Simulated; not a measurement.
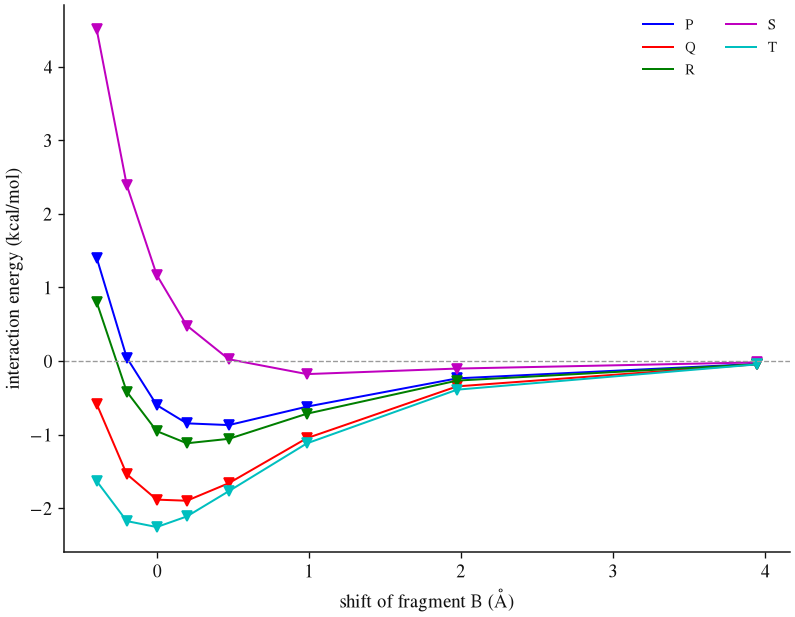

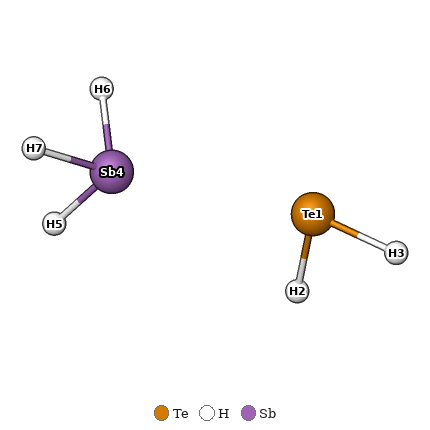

Interaction curve of the pair H₂Te (A) and H₃Sb (B), SMILES [TeH2].[SbH3], from the arrangement drawn (closest contact, H···H pairs aside, H2···Sb4 3.87 Å; others can bind more strongly), without the energy that it costs to deform the partners. Def2-TZVPPD, cores frozen in correlated methods. Fragment B of a pair is moved rigidly from the minimum (PBE0-D4/def2-TZVP) along the line between the fragments' mean atom positions; interaction energies with counterpoise. On heavy atoms the filled d shell below the valence is correlated. Straight lines join the computed points.

The curves are B3LYP-D4, CCSD, CCSD(T), HF and PBE-D4. Which is which?

P: CCSD (1.40 kcal/mol at −0.40 Å); Q: B3LYP-D4 (−0.59 kcal/mol at −0.40 Å); R: CCSD(T) (0.80 kcal/mol at −0.40 Å); S: HF (4.50 kcal/mol at −0.40 Å); T: PBE-D4 (−1.63 kcal/mol at −0.40 Å).

Caveats: spin-orbit coupling is left out, and with Sb and Te it can shift these energies; core potentials past krypton.

Timing: 180 of the runs behind this (inputs of 3 to 7 atoms) needed 0.15 to 26 s of wall time each (median 0.65 s), on 4 threads of AMD EPYC 9R45. The hosts were shared, and the program was a development build.
